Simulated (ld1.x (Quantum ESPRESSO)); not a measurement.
# Pm: generating and testing an ultrasoft potential

Do these settings give a usable potential? It is generated, then checked for transferability, scattering, ghosts and hardness.

Method: ld1.x (Quantum ESPRESSO) 7.5, PBE, scalar-relativistic.

### 1 Settings

Typed settings, in words:

```json
{"element": "promethium (Pm, Z = 61)", "type": "ultrasoft", "frozen core": "[Kr] 4d10", "valence charge": "15", "reference configuration": "4f5 5s2 5p6 5d0 6s2 6p0", "partial waves": "5s (bound): rcut 1.90, rcutus 2.55 bohr; 6s (bound): rcut 1.90, rcutus 2.55 bohr; 5p (bound): rcut 2.25, rcutus 2.40 bohr; 6p (bound, empty): rcut 2.25, rcutus 2.40 bohr; 5d (bound, empty): rcut 3.90, rcutus 4.55 bohr; 5d channel at 1.1 Ry: rcut 3.90, rcutus 4.55 bohr; 4f (bound): rcut 1.25, rcutus 1.40 bohr; 4f channel at 1.2 Ry: rcut 1.25, rcutus 1.40 bohr", "local potential": "all-electron potential smoothed inside 2.25 bohr (lloc = -1)", "core correction": "not asked for", "augmentation charge": "PSQ, inside the norm-conserving radii"}
```

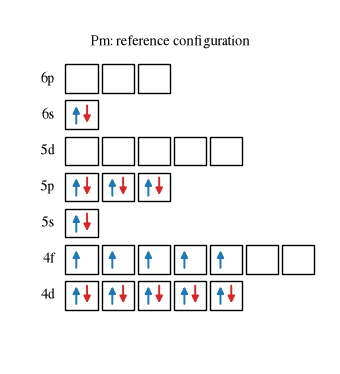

The outer shells as boxes. The arrows follow Hund's rule for the drawing; the calculation itself is spin-unpolarised.

The nodes and maxima of the atom's own shells, from an earlier all-electron run, set the scale for the radii.

All-electron outer shells of the reference configuration (PBE, scalar-relativistic, ld1.x):

```json
{"shell": "4p", "level (eV)": "-236.70", "outermost node (bohr)": "0.31", "outermost maximum (bohr)": "0.58"}
{"shell": "4d", "level (eV)": "-122.76", "outermost node (bohr)": "0.29", "outermost maximum (bohr)": "0.60"}
{"shell": "5s", "level (eV)": "-41.87", "outermost node (bohr)": "0.70", "outermost maximum (bohr)": "1.29"}
{"shell": "5p", "level (eV)": "-22.67", "outermost node (bohr)": "0.75", "outermost maximum (bohr)": "1.46"}
{"shell": "6s", "level (eV)": "-3.54", "outermost node (bohr)": "1.74", "outermost maximum (bohr)": "3.72"}
{"shell": "4f", "level (eV)": "-2.15", "outermost node (bohr)": "–", "outermost maximum (bohr)": "0.64"}
{"shell": "5d", "level (eV)": "-1.80", "outermost node (bohr)": "0.86", "outermost maximum (bohr)": "2.20"}
{"shell": "6p", "level (eV)": "-1.22", "outermost node (bohr)": "2.10", "outermost maximum (bohr)": "5.02"}
```

### 2 The generation run

Pm.in

```
 &input
   title='Pm', zed=61., rel=1, dft='PBE', iswitch=3,
   config='[Xe] 4f5 5d0 6s2 6p0',
   nld=4, rlderiv=4.95, eminld=-5.0, emaxld=5.0, deld=0.02
 /
 &inputp
   pseudotype=3, tm=.true., lloc=-1, rcloc=2.25,
   nlcc=.false.,
   which_augfun='PSQ', rmatch_augfun_nc=.true.,
   file_pseudopw='Pm.UPF', file_wfcaegen='ae.wfc', file_wfcncgen='nc.wfc', file_beta='beta', file_chi='chi', file_wfcusgen='us.wfc'
 /
8
5S  1  0   2.00   0.00  1.90  2.55  0.0
6S  2  0   2.00   0.00  1.90  2.55  0.0
5P  2  1   6.00   0.00  2.25  2.40  0.0
6P  3  1   0.00   0.00  2.25  2.40  0.0
5D  3  2   0.00   0.00  3.90  4.55  0.0
5D  3  2   0.00   1.10  3.90  4.55  0.0
4F  4  3   5.00   0.00  1.25  1.40  0.0
4F  4  3   0.00   1.20  1.25  1.40  0.0
 &test
   configts(1)='4f5 5s2 5p6 5d0 6s2 6p0'
 /
```

Launch:

```
$ ld1.x < Pm.in > Pm.out
```

The output, Pm.out (without the banner and most projector matrices):

```text
     Program LD1 v.7.5
     --------------------------- All-electron run ----------------------------

     Pm
     scalar relativistic calculation

     atomic number is 61.00
     dft =PBE   lsd =0 sic =0 latt =0  beta=0.20 tr2=1.0E-14
     Exchange-correlation= PBE
                           (   1   4   3   4   0   0   0)
     mesh =1259 r(mesh) = 100.89962 a.u. xmin = -7.00 dx = 0.01250
     1 Ry =  13.60569312 eV, c = 137.03599908

     n l     nl                  e(Ry)          e(Ha)          e(eV)
     1 0     1S 1( 2.00)     -3309.2406     -1654.6203    -45024.5119
     2 0     2S 1( 2.00)      -538.0379      -269.0189     -7320.3782
     2 1     2P 1( 6.00)      -480.4554      -240.2277     -6536.9290
     3 0     3S 1( 2.00)      -117.3281       -58.6640     -1596.3299
     3 1     3P 1( 6.00)       -99.2502       -49.6251     -1350.3677
     4 0     4S 1( 2.00)       -23.3280       -11.6640      -317.3940
     4 1     4P 1( 6.00)       -17.3969        -8.6985      -236.6970
     3 2     3D 1(10.00)       -74.4846       -37.2423     -1013.4152
     5 0     5S 1( 2.00)        -3.0775        -1.5388       -41.8717
     5 1     5P 1( 6.00)        -1.6663        -0.8331       -22.6710
     4 2     4D 1(10.00)        -9.0225        -4.5113      -122.7576
     4 3     4F 1( 5.00)        -0.1582        -0.0791        -2.1523
     5 2     5D 1( 0.00)        -0.1325        -0.0662        -1.8027
     6 0     6S 1( 2.00)        -0.2603        -0.1302        -3.5419
     6 1     6P 1( 0.00)        -0.0897        -0.0448        -1.2198

     final scf error:  4.2E-15 reached in  32 iterations

     Etot =  -20041.139296 Ry,  -10020.569648 Ha, -272673.591101 eV

     Ekin =   21377.325812 Ry,   10688.662906 Ha,  290853.334783 eV
     Encl =  -48731.525912 Ry,  -24365.762956 Ha, -663026.186972 eV
     Eh   =    7770.315099 Ry,    3885.157549 Ha,  105720.522701 eV
     Exc  =    -457.254295 Ry,    -228.627147 Ha,   -6221.261614 eV

     normalization and overlap integrals

     s(1S/1S) =  1.000000  <r> =   0.0232  <r2> =    0.0007  r(max) =   0.0148
     s(2S/2S) =  1.000000  <r> =   0.0990  <r2> =    0.0116  r(max) =   0.0843
     s(2P/2P) =  1.000000  <r> =   0.0871  <r2> =    0.0093  r(max) =   0.0673
     s(3S/3S) =  1.000000  <r> =   0.2605  <r2> =    0.0775  r(max) =   0.2379
     s(3P/3P) =  1.000000  <r> =   0.2588  <r2> =    0.0776  r(max) =   0.2350
     s(4S/4S) =  1.000000  <r> =   0.5929  <r2> =    0.3966  r(max) =   0.5497
     s(4P/4P) =  1.000000  <r> =   0.6278  <r2> =    0.4481  r(max) =   0.5779
     s(3D/3D) =  1.000000  <r> =   0.2362  <r2> =    0.0657  r(max) =   0.1924
     s(5S/5S) =  1.000000  <r> =   1.4405  <r2> =    2.3351  r(max) =   1.2861
     s(5P/5P) =  1.000000  <r> =   1.6938  <r2> =    3.2647  r(max) =   1.4574
     s(4D/4D) =  1.000000  <r> =   0.6882  <r2> =    0.5498  r(max) =   0.6000
     s(4F/4F) =  1.000000  <r> =   1.0687  <r2> =    1.6306  r(max) =   0.6387
     s(5D/5D) =  1.000000  <r> =   3.3295  <r2> =   13.9176  r(max) =   2.2015
     s(6S/6S) =  1.000000  <r> =   4.3769  <r2> =   21.7639  r(max) =   3.7215
     s(6P/6P) =  1.000000  <r> =   6.1009  <r2> =   42.8032  r(max) =   5.0235

     ------------------------ End of All-electron run ------------------------

     --------------------- Generating US pseudopotential ---------------------

      Generating local potential from pseudized AE potential:
      Matching radius rcloc =   2.2500

      Local pseudo, rcloc= 2.257 Estimated cut-off energy=     4.93 Ry
      Wfc-us  5S rcutus= 2.558  Estimated cut-off energy=     8.65 Ry
      Wfc-us  6S rcutus= 2.558  Estimated cut-off energy=    17.59 Ry
      Wfc-us  5P rcutus= 2.373  Estimated cut-off energy=    14.84 Ry
      Wfc-us  6P rcutus= 2.373  Estimated cut-off energy=    25.84 Ry
      Wfc-us  5D rcutus= 4.545  Estimated cut-off energy=     5.63 Ry
      Wfc-us  5D rcutus= 4.545  Estimated cut-off energy=     5.88 Ry
      Wfc-us  4F rcutus= 1.404  Estimated cut-off energy=    80.04 Ry
      Wfc-us  4F rcutus= 1.404  Estimated cut-off energy=   109.20 Ry

     Q pseudized with Bessel functions
     Expected ecutrho=     389.2945 due to l1=  3   l2=  3

     ------------------- End of pseudopotential generation -------------------

     [... the all-electron block is printed once more ...]


     Computing logarithmic derivative in   4.93028
     Computing logarithmic derivative in   4.93028
     Computing the partial wave expansion
     R is outside the sphere for l=    0 j= 0.00
     R is outside the sphere for l=    0 j= 0.00
     R is outside the sphere for l=    1 j= 0.00
     R is outside the sphere for l=    1 j= 0.00
     R is outside the sphere for l=    2 j= 0.00
     R is outside the sphere for l=    2 j= 0.00
     R is outside the sphere for l=    3 j= 0.00
     R is outside the sphere for l=    3 j= 0.00

     ---------------------- Testing the pseudopotential ----------------------

     Pm
     scalar relativistic calculation

     atomic number is 61.00   valence charge is 15.00
     dft =PBE   lsd =0 sic =0 latt =0  beta=0.20 tr2=1.0E-14
     mesh =1259 r(mesh) = 100.89962 xmin = -7.00 dx = 0.01250

     n l     nl             e AE (Ry)        e PS (Ry)    De AE-PS (Ry)
     4 3     4F   1( 5.00)       -0.15819       -0.15816       -0.00003
     1 0     5S   1( 2.00)       -3.07751       -3.07749       -0.00002
     2 1     5P   1( 6.00)       -1.66629       -1.66627       -0.00002
     3 2     5D   1( 0.00)       -0.13249       -0.13248       -0.00001
     2 0     6S   1( 2.00)       -0.26032       -0.26032       -0.00000
     3 1     6P   1( 0.00)       -0.08965       -0.08965       -0.00000

     eps = 3.1E-15  iter =  9

     Etot =  -20041.139296 Ry,  -10020.569648 Ha, -272673.591101 eV
     Etotps =  -135.100684 Ry,     -67.550342 Ha,   -1838.138444 eV

     Ekin =      50.786855 Ry,      25.393428 Ha,     690.990369 eV
     Encl =    -293.972867 Ry,    -146.986434 Ha,   -3999.704618 eV
     Ehrt =     122.397060 Ry,      61.198530 Ha,    1665.296834 eV
     Ecxc =     -15.747557 Ry,      -7.873779 Ha,    -214.256430 eV
     Epseu=       1.435826 Ry,       0.717913 Ha,      19.535402 eV

     ---------------------- End of pseudopotential test ----------------------
```

Wall time 3.8 s (1 thread of Intel Xeon Platinum 8488C, shared host). This counts the later configuration tests of the new file too.

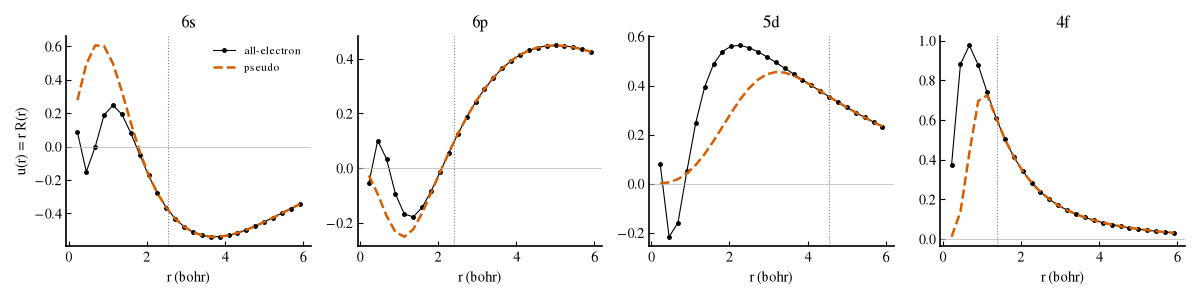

Bound waves of the atom and their pseudo partners (6s, 6p, 5d, 4f), with the matching radii dotted. The curves join 26 sampled radii, too few to resolve the innermost nodes.

[end of part 1 of 2]
